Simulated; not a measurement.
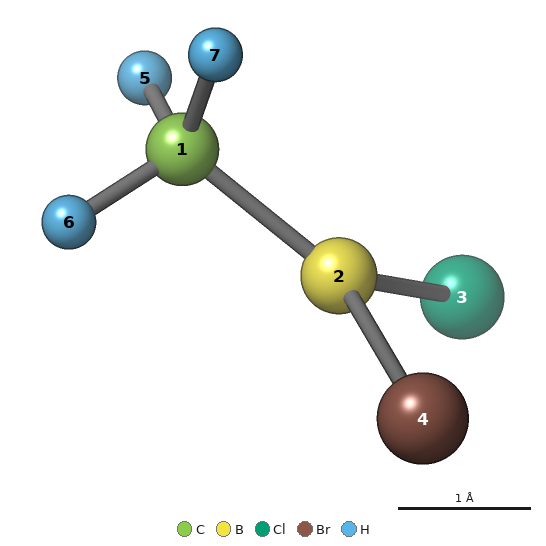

The picture comes from a calculation with the program.

Orthographic view. Depth is shown by fading: the farther an atom, the more it takes the colour of the background. Geometry: moved along internal coordinates away from the minimum.

Write a MOL file (V2000) with the atoms in numerical order, bonds sorted by atom number with the orders drawn, and coordinates in the frame of the picture: x right, y up, z towards the viewer, origin at the mean position.

```
CH3BBrCl
                    3D

  7  6  0  0  0  0  0  0  0  0999 V2000
   -0.6100    0.4900    0.1100 C   0  0  0  0  0  0  0  0  0  0  0  0
    0.5900   -0.4700   -0.1200 B   0  0  0  0  0  0  0  0  0  0  0  0
    1.5200   -0.6400   -1.9100 Cl  0  0  0  0  0  0  0  0  0  0  0  0
    1.2200   -1.5600    1.3300 Br  0  0  0  0  0  0  0  0  0  0  0  0
   -0.9000    1.0300   -0.7900 H   0  0  0  0  0  0  0  0  0  0  0  0
   -1.4700   -0.0700    0.4800 H   0  0  0  0  0  0  0  0  0  0  0  0
   -0.3600    1.2100    0.8900 H   0  0  0  0  0  0  0  0  0  0  0  0
  1  2  1  0
  1  5  1  0
  1  6  1  0
  1  7  1  0
  2  3  1  0
  2  4  1  0
M  END
```

Time and hardware: the run behind this (7 atoms in its input) needed 1.4 s of wall time on 4 threads (processor not recorded). The program was a development build.
